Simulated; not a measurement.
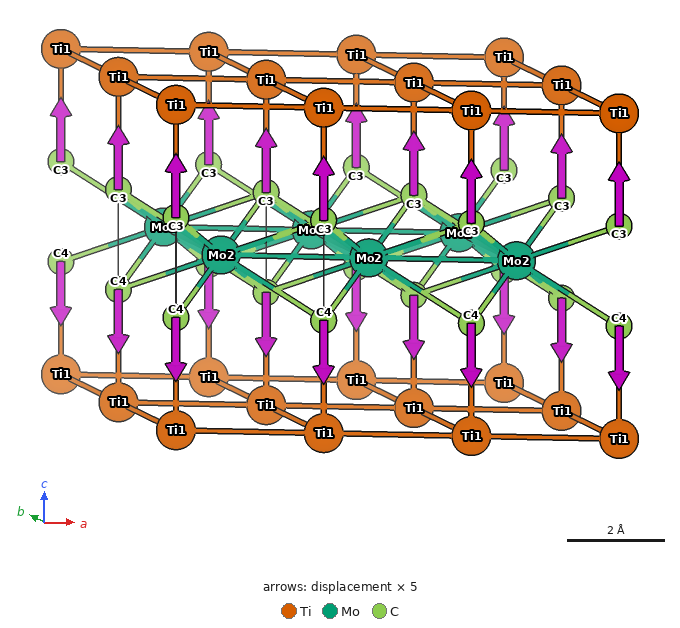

This is a relaxation of a crystal of TiMoC$_{2}$ (a generated structure, set up in Cmmm) (coarse preliminary run). The starting structure is drawn; purple arrows show the displacements (the part carried along by the change of the cell is left out), 5 times their true length.

The picture is a ball-and-stick view of the cell of the calculation, repeated 3 × 2 × 1 with one cell outlined, seen slightly off an axis.

Level of theory: DFT PBE, scalar-relativistic, plane waves, PAW.

Input file:
```yaml
crystal:
  lattice:
    - [1.57351039, -2.63054904, 0.0]
    - [1.57351039, 2.63054904, 0.0]
    - [0.0, 0.0, 6.86965665]
  atoms:
    - { symbol: Ti, position: [0.0, 0.0, 0.0] }
    - { symbol: Mo, position: [0.5, 0.5, 0.5] }
    - { symbol: C, position: [0.0, 0.0, 0.6535564] }
    - { symbol: C, position: [0.0, 0.0, 0.3464436] }
basis:
  ecutwfc: 420
kpoints:
  mp_grid: { grid: [6, 6, 4] }
hamiltonian:
  xc: pbe
scf:
  occupations: { method: gaussian, width: 0.1 }
  lower_state_search: "off"
output:
  forces: true
  stress: true
  eigenvalues: true
relax:
  adjacent_minimum: "off"
  f_tol: 0.04
  max_steps: 70
  cell: { stress_tol: 0.4 }
```

Run as
```bash
dft run input.yaml --threads 1 --pin off --max-ram 2560MiB --backend cpu --events-out ev --progress --plain --runs-dir out
```

### Which element moves most?

Carbon: up to 0.28 Å, against 0.00 Å for molybdenum.

### Describe the change and its energy.

The largest moves relative to the cell, 0.28 Å, are those of C3 and C4. C4 goes along −c. Mo and Ti stay in place. Cell: a = b 3.065 → 2.802 Å (−8.6 %), c 6.870 → 6.831 Å (−0.6 %), γ 118.2° → 107.8°. Volume −10.2 %. Near-neighbour distances that change, for instance: C3–C4 2.110 → 2.651 Å, Ti1–C3 2.380 → 2.090 Å, Ti1–Ti1 3.065 → 2.802 Å, Mo2–Mo2 3.065 → 2.802 Å. Among the angles between lasting bonds that change: Mo2–C3–Mo2 136.3° → 119.3°, Ti1–Ti1–Ti1 61.8° → 72.2°, Ti1–Ti1–Ti1 118.2° → 107.8°. The space group stays Cmmm (No. 65). After 5 accepted moves (6 points after the start) the energy has fallen by 627 meV per atom. The largest force component goes from 5.8 to 0.026 eV/Å. The pressure goes from 15.20 to −0.10 GPa. The SCF was repeated once at an unchanged geometry on a basis and grid sized afresh for the cell, which shifted the energy by 0.2 meV per atom at most.

Time and hardware: the PBE cell relaxation behind this (4 atoms in its input) needed 48 s of wall time on one thread of Intel Xeon at 2.5 GHz (Skylake/Cascade Lake), with a peak memory of 0.4 GiB. The host was shared, and the program was a development build.
